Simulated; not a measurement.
# Nudged elastic band, with input and output: CH₇ClOSi₂ (part 2 of 2)

The same run, continued: CH₇ClOSi₂; RKS LDA/6-31G. It belongs to a series of runs on one base structure; here: band between the two ends.

Geometry of the input (Å):
```
C  -1.3025  -0.4696  1.4200
Si 0.3827  -0.5661  0.5787
Cl 1.6016  1.0988  1.4070
Si 0.4840  0.0546  -1.6970
O  0.7072  1.7715  -1.6864
H  -1.1928  -0.5582  2.5153
H  -1.7946  0.4913  1.1887
H  -1.9495  -1.2931  1.0616
H  1.1292  -1.8300  0.9616
H  1.6223  -0.7006  -2.3667
H  -0.8121  -0.2097  -2.4309
H  1.2018  2.1559  -0.9178
```

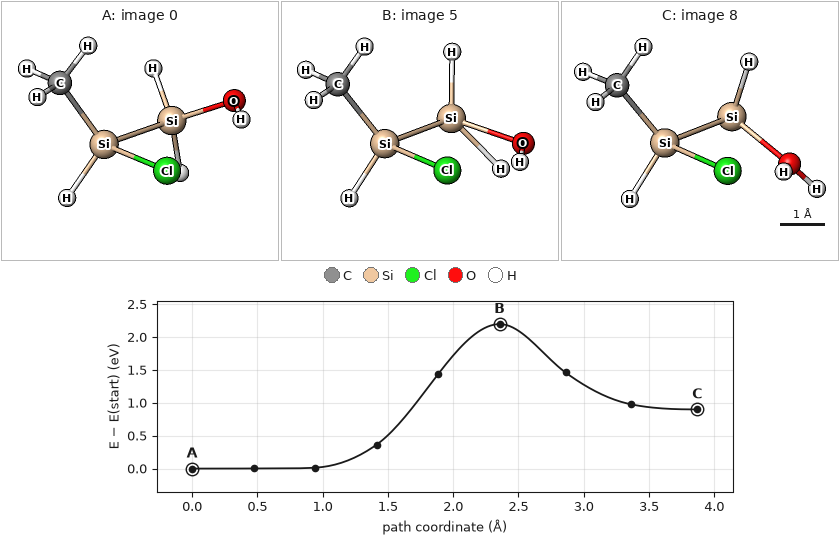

Images of the last band (counted from 0; ball-and-stick, seen at a tilt) above the energy along the path; the line is a cubic interpolation that uses the forces. The highest image is number 5, 2.198 eV above the start and 1.298 eV above the end (the climbing image); the end lies 0.900 eV above the start. The path is 3.87 Å long. The band converged in 21 iterations.

```
Total energy: -31341.90582305 eV, -1151.7937946903 hartree
Atom 0 at    -1.372416    -0.609166     1.487087 Å, force     0.001780    -0.003034    -0.007351 eV/Å
Atom 1 at     0.288470    -0.521406     0.592572 Å, force    -0.005665    -0.006667     0.007486 eV/Å
Atom 2 at     1.254893     1.402902     1.189508 Å, force     0.004262     0.006619    -0.000746 eV/Å
Atom 3 at     0.278877    -0.256943    -1.778590 Å, force    -0.011066    -0.001765     0.003010 eV/Å
Atom 4 at     1.301372     1.368712    -1.946956 Å, force    -0.008192     0.019386    -0.001579 eV/Å
Atom 5 at    -1.230580    -0.582876     2.581619 Å, force     0.002402     0.000992     0.000885 eV/Å
Atom 6 at    -2.016770     0.234968     1.186826 Å, force    -0.000775     0.000633     0.000732 eV/Å
Atom 7 at    -1.883839    -1.554016     1.220858 Å, force    -0.000965     0.002431     0.002451 eV/Å
Atom 8 at     1.242964    -1.573037     1.124750 Å, force    -0.001765    -0.003725    -0.001210 eV/Å
Atom 9 at     1.741825     0.165255    -2.433991 Å, force     0.013704    -0.006311    -0.003615 eV/Å
Atom 10 at    -1.173650     0.111173    -2.106638 Å, force     0.003003    -0.004273    -0.001373 eV/Å
Atom 11 at     1.645952     1.759237    -1.082944 Å, force     0.003279    -0.004285     0.001311 eV/Å
Dipole moment:    -0.349511    -0.489079     0.234694 e Å
this run last wrote the band of iteration 21 to [file]
```

The last band as extended XYZ (Å, eV, eV/Å)
```
12
Properties=species:S:1:pos:R:3:forces:R:3 image=0 energy=-31344.10364
C    -1.3025   -0.4696    1.4200   -0.0108  -0.0030  -0.0016
Si    0.3827   -0.5661    0.5787   -0.0012   0.0015  -0.0015
Cl    1.6016    1.0988    1.4070   -0.0029  -0.0079  -0.0018
Si    0.4840    0.0546   -1.6970   -0.0071   0.0104  -0.0137
O     0.7072    1.7715   -1.6864    0.0119  -0.0066   0.0162
H    -1.1928   -0.5582    2.5153   -0.0016   0.0014  -0.0053
H    -1.7946    0.4913    1.1887    0.0077  -0.0102   0.0016
H    -1.9495   -1.2931    1.0616    0.0099   0.0104   0.0061
H     1.1292   -1.8300    0.9616    0.0004   0.0036   0.0052
H     1.6223   -0.7006   -2.3667   -0.0084   0.0039   0.0044
H    -0.8121   -0.2097   -2.4309    0.0109  -0.0020   0.0035
H     1.2018    2.1559   -0.9178   -0.0089  -0.0015  -0.0132
12
Properties=species:S:1:pos:R:3:forces:R:3 image=1 energy=-31344.10210
C    -1.3220   -0.5242    1.4143   -0.0001  -0.0029  -0.0007
Si    0.3760   -0.5113    0.5935   -0.0010  -0.0013  -0.0012
Cl    1.4811    1.2332    1.4159    0.0027   0.0001   0.0006
Si    0.4751    0.0739   -1.6975    0.0009   0.0001   0.0003
O     0.9133    1.7457   -1.7406   -0.0017  -0.0010   0.0016
H    -1.2194   -0.5831    2.5121    0.0005   0.0004  -0.0007
H    -1.8845    0.3901    1.1582    0.0003   0.0032   0.0005
H    -1.8981   -1.4026    1.0666    0.0002   0.0027  -0.0002
H     1.2004   -1.7157    1.0057   -0.0006  -0.0019  -0.0003
H     1.4873   -0.8160   -2.3991    0.0011   0.0014   0.0015
H    -0.8767   -0.0693   -2.3633    0.0000  -0.0028  -0.0010
H     1.3448    2.1242   -0.9318   -0.0023   0.0021  -0.0005
12
Properties=species:S:1:pos:R:3:forces:R:3 image=2 energy=-31344.08967
C    -1.3460   -0.5921    1.4133    0.0143   0.0016  -0.0241
Si    0.3529   -0.4782    0.5941    0.0074   0.0074  -0.0047
Cl    1.3213    1.3570    1.3965    0.0260  -0.0021   0.0463
Si    0.4793    0.1013   -1.7076    0.0074   0.0090   0.0093
O     1.1101    1.7070   -1.7697   -0.0084   0.0306   0.0223
H    -1.2304   -0.5863    2.5120    0.0018  -0.0007  -0.0068
H    -1.9857    0.2583    1.1211    0.0117   0.0050  -0.0114
H    -1.8504   -1.5325    1.1206    0.0196   0.0089  -0.0190
H     1.2486   -1.6106    1.0596    0.0062  -0.0016  -0.0203
H     1.3957   -0.8315   -2.4761   -0.0609  -0.1096   0.0348
H    -0.9184    0.0770   -2.2948    0.0253   0.0054  -0.0323
H     1.5000    2.0755   -0.9349   -0.0503   0.0461   0.0058
12
Properties=species:S:1:pos:R:3:forces:R:3 image=3 energy=-31343.73911
C    -1.3607   -0.6256    1.4457    0.0300   0.0006  -0.0623
Si    0.3242   -0.5179    0.5826    0.0607   0.0319  -0.0187
Cl    1.2609    1.3723    1.2969    0.0475  -0.0244   0.1889
Si    0.4422    0.0813   -1.7345    0.2270   0.3970   0.0540
O     1.1366    1.6615   -1.7919   -0.2773   0.4566   0.2043
H    -1.2173   -0.6079    2.5426    0.0451   0.0067  -0.0612
H    -2.0110    0.2215    1.1670    0.0263   0.0040  -0.0365
H    -1.8749   -1.5690    1.1811    0.0332   0.0048  -0.0404
H     1.2472   -1.6045    1.0994    0.0092  -0.0320  -0.0416
H     1.5501   -0.4886   -2.5817   -0.4142  -1.1141  -0.1651
H    -1.0138    0.0631   -2.2056    0.3035  -0.0835  -0.1810
H     1.5936    1.9584   -0.9675   -0.0911   0.3524   0.1594
12
Properties=species:S:1:pos:R:3:forces:R:3 image=4 energy=-31342.66642
C    -1.3584   -0.6450    1.4685    0.0251  -0.0058  -0.0729
Si    0.3150   -0.5236    0.5898    0.0986  -0.0154   0.0189
Cl    1.2289    1.4020    1.2336   -0.0106  -0.0505   0.1734
Si    0.3686   -0.0451   -1.7512    0.4513   1.0493   0.1711
O     1.1955    1.5392   -1.8637   -0.4665   0.7604   0.3797
H    -1.2151   -0.6234    2.5650    0.0409   0.0117  -0.0634
H    -2.0186    0.1924    1.1835    0.0133   0.0019  -0.0194
H    -1.8578   -1.5956    1.2018    0.0092  -0.0009  -0.0208
H     1.2708   -1.5743    1.1114    0.0201  -0.0687  -0.0009
H     1.6713   -0.1242   -2.5340   -0.3733  -1.8914  -0.5773
H    -1.1156    0.0690   -2.1486    0.3268  -0.2290  -0.2417
H     1.5924    1.8734   -1.0221   -0.1350   0.4384   0.2533
12
Properties=species:S:1:pos:R:3:forces:R:3 image=5 energy=-31341.90579
C    -1.3724   -0.6092    1.4871    0.0018  -0.0030  -0.0074
Si    0.2885   -0.5214    0.5926   -0.0057  -0.0067   0.0075
Cl    1.2549    1.4029    1.1895    0.0043   0.0066  -0.0007
Si    0.2789   -0.2569   -1.7786   -0.0111  -0.0018   0.0030
O     1.3014    1.3687   -1.9470   -0.0082   0.0194  -0.0016
H    -1.2306   -0.5829    2.5816    0.0024   0.0010   0.0009
H    -2.0168    0.2350    1.1868   -0.0008   0.0006   0.0007
H    -1.8838   -1.5540    1.2209   -0.0010   0.0024   0.0025
H     1.2430   -1.5730    1.1247   -0.0018  -0.0037  -0.0012
H     1.7418    0.1653   -2.4340    0.0137  -0.0063  -0.0036
H    -1.1737    0.1112   -2.1066    0.0030  -0.0043  -0.0014
H     1.6460    1.7592   -1.0829    0.0033  -0.0043   0.0013
12
Properties=species:S:1:pos:R:3:forces:R:3 image=6 energy=-31342.64185
C    -1.3838   -0.5853    1.5081   -0.0219   0.0047   0.0442
Si    0.2528   -0.5257    0.5733   -0.0950  -0.0159  -0.0497
Cl    1.2936    1.4023    1.1282    0.0546   0.0593  -0.1741
Si    0.1655   -0.4452   -1.8308   -0.3270  -0.5635  -0.1586
O     1.3345    1.1712   -1.9645    0.0460  -0.5295  -0.0442
H    -1.2382   -0.5631    2.6005   -0.0178  -0.0031   0.0475
H    -2.0155    0.2655    1.2003   -0.0174   0.0000   0.0284
H    -1.9072   -1.5233    1.2372   -0.0145   0.0081   0.0318
H     1.2165   -1.5668    1.1280   -0.0231   0.0671   0.0119
H     1.9291    0.4674   -2.3955    0.5997   1.0125   0.1343
H    -1.2211    0.1992   -2.0277   -0.1357   0.2253   0.2303
H     1.6508    1.6485   -1.1230   -0.0480  -0.2652  -0.1015
12
Properties=species:S:1:pos:R:3:forces:R:3 image=7 energy=-31343.12712
C    -1.3926   -0.5621    1.5170   -0.0037  -0.0058   0.0011
Si    0.2157   -0.5706    0.5206   -0.0297  -0.0374  -0.0335
Cl    1.3243    1.3757    1.0188   -0.0170   0.0274  -0.1208
Si    0.0781   -0.5407   -1.9058   -0.0615  -0.1067  -0.0588
O     1.3517    0.9730   -1.9237    0.0162  -0.1798   0.0300
H    -1.2158   -0.5499    2.6058    0.0193   0.0089   0.0010
H    -2.0035    0.3113    1.2309   -0.0072   0.0037   0.0119
H    -1.9600   -1.4791    1.2619   -0.0169   0.0084   0.0287
H     1.1803   -1.5799    1.1299    0.0005   0.0302   0.0272
H     2.1313    0.6999   -2.4523    0.1918   0.2531  -0.0418
H    -1.1886    0.3755   -1.8986    0.0390   0.1139   0.1115
H     1.5563    1.4919   -1.0704   -0.1309  -0.1159   0.0436
12
Properties=species:S:1:pos:R:3:forces:R:3 image=8 energy=-31343.20387
C    -1.4183   -0.5690    1.5169   -0.0009  -0.0014  -0.0003
Si    0.1601   -0.6052    0.4711    0.0011   0.0014  -0.0023
Cl    1.2276    1.3911    0.9478    0.0004  -0.0023  -0.0100
Si    0.0080   -0.5238   -1.9564   -0.0019  -0.0018   0.0017
O     1.4550    0.7974   -1.8804    0.0034   0.0052   0.0144
H    -1.1811   -0.4198    2.5847   -0.0003  -0.0002  -0.0011
H    -2.0798    0.2446    1.1730    0.0008  -0.0004   0.0001
H    -1.9568   -1.5302    1.4095    0.0010   0.0010   0.0001
H     1.1529   -1.5645    1.1169   -0.0008   0.0001   0.0002
H     2.1793    0.7991   -2.5376   -0.0028  -0.0014   0.0010
H    -1.0695    0.6107   -1.8002   -0.0009   0.0002   0.0002
H     1.5997    1.3145   -1.0112    0.0009  -0.0003  -0.0041
```

Results in brief

- outcome: converged
- highest image above the start: 2.198 eV
- highest image above the end: 1.298 eV
- hardware: 1 thread of Intel Xeon @ 2.50GHz (Skylake/Cascade Lake), 189 GiB of memory available, shared host
- wall time: 17 min
- peak memory: 0.14 GiB

Whether the highest image is a saddle point, and of what order, was not checked.
